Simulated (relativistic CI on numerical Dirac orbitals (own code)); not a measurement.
# Ra⁴⁺: relativistic CI calculation

System: Ra⁴⁺.
Method: Dirac-Coulomb-Breit CI, KLI orbitals optimised for each configuration, model QED (radiative potential, 1s self-energy scaled to tabulated hydrogen-like ionisation energies), valence Slater integrals scaled by 0.75, P86 correlation energy added to each configuration (relativistic CI on numerical Dirac orbitals, in-house).

## Input
```
atom Ra  Z=88  charge=4  electrons=84
nucleus A=226  rms_radius_fm=5.7211
hamiltonian dirac-coulomb  breit=on  qed=on  c_scale=1
orbitals kli  potential=per-configuration
slater_scale 0.75
correlation p86
mixing on
configurations
  [Xe] 4f14 5d10 6s2 6p4
  [Xe] 4f14 5d10 6s 6p5
  [Xe] 4f14 5d10 6s2 6p3 6d
  [Xe] 4f14 5d10 6p6
  [Xe] 4f14 5d10 5f 6s2 6p3
  [Xe] 4f14 5d10 6s2 6p3 6f
  [Xe] 4f14 5d10 6s2 6p3 7s
  [Xe] 4f14 5d10 6s 6p4 6d
  [Xe] 4f14 5d10 6s2 6p3 7p
  [Xe] 4f14 5d10 5f 6s2 6p2 6d
  [Xe] 4f14 5d10 6s 6p4 6f
  [Xe] 4f14 5d10 6s2 6p3 7d
  [Xe] 4f14 5d10 6s2 6p3 8s
  [Xe] 4f14 5d10 6s2 6p3 8p
  [Xe] 4f14 5d10 5g 6s2 6p3
  [Xe] 4f14 5d10 6s2 6p3 8d
  [Xe] 4f14 5d10 5f 6s 6p4
  [Xe] 4f14 5d10 6s2 6p3 7f
  [Xe] 4f14 5d10 6s2 6p3 9s
  [Xe] 4f14 5d10 6s2 6p3 9p
  [Xe] 4f14 5d10 6s 6p4 7s
  [Xe] 4f14 5d10 5f 5g 6s2 6p2
  [Xe] 4f14 5d10 5f 6s2 6p2 7s
  [Xe] 4f14 5d10 6s2 6p2 6d 6f
  [Xe] 4f14 5d10 6s 6p3 6d 7s
  [Xe] 4f14 5d10 5f2 6s2 6p2
  [Xe] 4f14 5d10 5f2 6s2 6p 6d
  [Xe] 4f14 5d10 5f3 6s2 6p
  [Xe] 4f14 5d10 5f2 6s2 6p 6f
  [Xe] 4f14 5d10 5f2 6s2 6p 7s
  [Xe] 4f14 5d10 5f2 6s 6p2 6d
  [Xe] 4f14 5d10 6s2 6p2 6d2
  [Xe] 4f14 5d10 6s2 6p 6d3
  [Xe] 4f14 5d10 5f 6s2 6p 6d2
  [Xe] 4f14 5d10 6s2 6p 6d2 6f
  [Xe] 4f14 5d10 6s2 6p 6d2 7s
  [Xe] 4f14 5d10 6s 6p2 6d3
end
```

Hardware: 1 thread of Arm Neoverse N1, 98 GiB of memory available, shared host.

The run was one of a batch that the task file lists, launched with:
```bash
python <driver script> task.json out
```

The program writes its results to a structured record and prints no log; tables and figures of this report are taken from that record.

## The lowest 30 levels

```
Configuration                         Level  E (cm⁻¹)  LS purity (%)  Landé g  Lifetime (s; – stable or not computed)
      6s² 6p⁴              [(6p₃/₂)²] J = 2         0             72    1.367                                       –
      6s² 6p⁴              [(6p₃/₂)²] J = 0    11,440             55        –                                 3.6×10⁰
      6s² 6p⁴                           ³P₁    50,060             98    1.501                                4.0×10⁻⁴
      6s² 6p⁴        [6p₁/₂ (6p₃/₂)³] J = 2    56,120             71    1.134                                6.5×10⁻⁴
      6s² 6p⁴              [(6p₃/₂)⁴] J = 0   112,400             54        –                                1.3×10⁻⁴
   6s² 6p³ 6d           [6p₃/₂ 6d₃/₂] J = 2   152,700             30    1.071                                3.9×10⁻⁹
   6s² 6p³ 6d           [6p₃/₂ 6d₃/₂] J = 1   154,900             34    1.214                                1.1×10⁻⁹
   6s² 6p³ 6d           [6p₃/₂ 6d₃/₂] J = 3   155,200             29    1.215                                3.1×10⁻⁹
   6s² 6p³ 6d           [6p₃/₂ 6d₃/₂] J = 0   156,100             48        –                                9.9×10⁻⁸
   6s² 6p³ 6d           [6p₃/₂ 6d₅/₂] J = 4   159,000             42    1.300                                       –
   6s² 6p³ 5f           [6p₃/₂ 5f₅/₂] J = 3   159,000             34    0.980                                3.1×10⁻⁶
   6s² 6p³ 6d           [6p₃/₂ 6d₅/₂] J = 2   159,100             30    1.319                               4.3×10⁻¹⁰
   6s² 6p³ 5f           J = 4 (even, mixed)   161,400             33    1.181                                3.1×10⁻⁶
   6s² 6p³ 5f           [6p₃/₂ 5f₅/₂] J = 2   163,400             38    0.961                                8.2×10⁻⁷
   6s² 6p³ 5f           [6p₃/₂ 5f₇/₂] J = 5   164,900             41    1.243                                2.7×10⁻⁶
   6s² 6p³ 5f           [6p₃/₂ 5f₅/₂] J = 1   165,100             43    0.368                                6.5×10⁻⁷
   6s² 6p³ 5f           [6p₃/₂ 5f₇/₂] J = 3   165,700             34    1.191                                1.8×10⁻⁶
   6s² 6p³ 6d           [6p₃/₂ 6d₅/₂] J = 1   171,500             27    1.107                               4.8×10⁻¹⁰
   6s² 6p³ 5f           J = 4 (even, mixed)   172,800             35    1.061                                1.5×10⁻⁶
   6s² 6p³ 6d           [6p₃/₂ 6d₅/₂] J = 3   172,900             28    1.121                               7.2×10⁻¹¹
   6s² 6p³ 5f           [6p₃/₂ 5f₇/₂] J = 2   175,700             41    0.959                                5.2×10⁻⁷
   6s² 6p³ 7s              [6p₃/₂ 7s] J = 2   177,500             36    1.568                                1.0×10⁻⁹
       6s 6p⁵            J = 2 (odd, mixed)   183,800             51    1.462                               1.3×10⁻¹⁰
   6s² 6p³ 7s              [6p₃/₂ 7s] J = 1   184,100             26    1.193                               5.7×10⁻¹¹
       6s 6p⁵            J = 1 (odd, mixed)   192,100             24    1.145                               3.2×10⁻¹⁰
   6s² 6p³ 6d  [6p₁/₂ (6p₃/₂)² 6d₃/₂] J = 0   200,400             40        –                                2.0×10⁻⁹
   6s² 6p³ 6d  [6p₁/₂ (6p₃/₂)² 6d₃/₂] J = 2   200,500             44    1.022                               9.9×10⁻¹⁰
   6s² 6p³ 6d  [6p₁/₂ (6p₃/₂)² 6d₃/₂] J = 1   202,000             59    0.886                               4.5×10⁻¹⁰
   6s² 6p³ 6d  [6p₁/₂ (6p₃/₂)² 6d₃/₂] J = 3   202,900             51    1.191                               8.2×10⁻¹⁰
   6s² 6p³ 5f  [6p₁/₂ (6p₃/₂)² 5f₅/₂] J = 3   204,800             44    0.999                                8.3×10⁻⁷
```

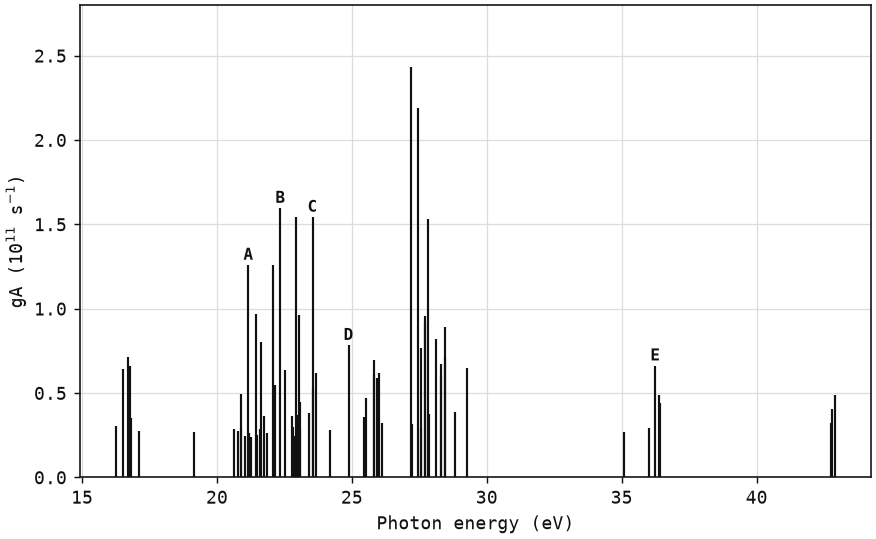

Figure 1. The stronger electric dipole lines (weighted rates gA) for Ra⁴⁺. A: 6s 6p⁴ 5f J = 6 (odd, mixed, level 199) → 6s² 6p³ 5f [6p₃/₂ 5f₇/₂] J = 5, 21.17 eV, gA = 1.3×10¹¹ s⁻¹; B: 6s² 6p² 6d² J = 4 (even, mixed, level 300) → 6s² 6p³ 6d [6p₃/₂ 6d₅/₂] J = 3, 22.35 eV, gA = 1.6×10¹¹ s⁻¹; C: 6s² 6p³ 6d [(6p₃/₂)³ 6d₅/₂] J = 1 → 6s² 6p⁴ [(6p₃/₂)⁴] J = 0, 23.54 eV, gA = 1.5×10¹¹ s⁻¹; D: 6s 6p⁵ J = 1 (odd, mixed, level 85) → 6s² 6p⁴ [6p₁/₂ (6p₃/₂)³] J = 2, 24.88 eV, gA = 7.8×10¹⁰ s⁻¹; E: 6s² 6p³ 7d [6p₃/₂ 7d₅/₂] J = 3 → 6s² 6p⁴ [(6p₃/₂)²] J = 2, 36.24 eV, gA = 6.6×10¹⁰ s⁻¹. The strongest lettered line, B, lies in the extreme ultraviolet region.

## Key numbers

- outcome: converged
- lowest level: 6s² 6p⁴ [(6p₃/₂)²] J = 2
- first excited level: 6s² 6p⁴ [(6p₃/₂)²] J = 0, 11,439 cm⁻¹
- ionisation energy: 53.914 eV
- levels computed: 8546
- SCF iterations: 339
- wall time: 35 s

## Notes

Limits: configurations can be misplaced by up to about 7 % of their energy; low levels that differ in the count of f electrons can be misplaced by several ten thousand cm⁻¹; only a limited list of configurations is included, so lower levels can be missing; only lines among the lowest 400 of 8546 levels are drawn, so those from 6s² 6p³ 9p, 6s² 6p³ 7f, 6s² 6p³ 8p and 6s² 6p² 6d² are incomplete.
